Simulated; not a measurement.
# Work function of Al(100) under Li

PBE in the unnamed code; the work function is that of the covered face.

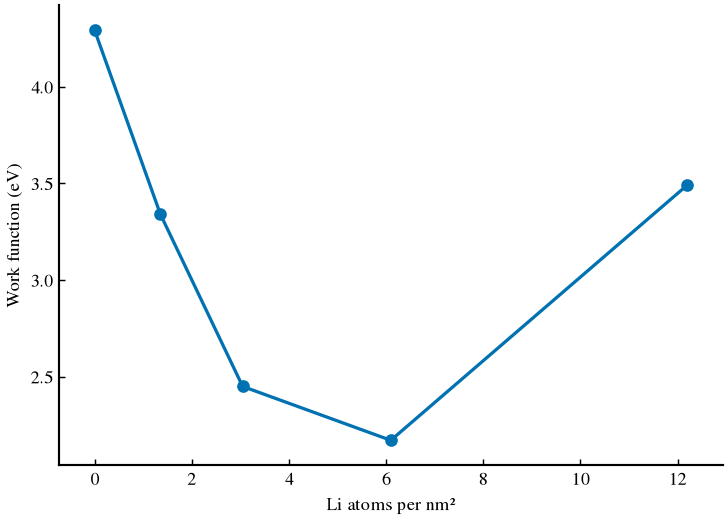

The clean face has 4.29 eV. With Li the work function falls to 2.17 eV at 6.1 per nm², and then rises again to 3.49 eV. The change per atom is largest for the thinnest layers; as the atoms come closer their dipoles weaken each other. Li was placed in hollows in every run. Whether layers this dense form on the real surface, or with other sites, isn't tested.

| Li per nm² | work function (eV) |
| --- | --- |
| 0.00 | 4.29 |
| 1.35 | 3.34 |
| 3.05 | 2.45 |
| 6.10 | 2.17 |
| 12.19 | 3.49 |

Values given without a source come from calculations.

Wall times in the study that this comes from, which may hold more runs than are used here (unnamed code, PBE, cutoff 420 eV), all on 2 threads of Intel Xeon Platinum 8259CL at 2.50GHz (Skylake/Cascade Lake), shared host:

| run | formula | atoms | k-mesh | wall time |
| --- | --- | --- | --- | --- |
| relaxation of atoms | Al | 4 | 12×12×1 | 8.1 s |
| relaxation of atoms | LiAl36 | 37 | 4×4×1 | 3.7 min |
| relaxation of atoms and DOS | LiAl16 | 17 | 6×6×1 | 80 s |
| relaxation of atoms and DOS | LiAl8 | 18 | 6×6×1 | 70 s |
| relaxation of atoms | LiAl4 | 5 | 12×12×1 | 17 s |
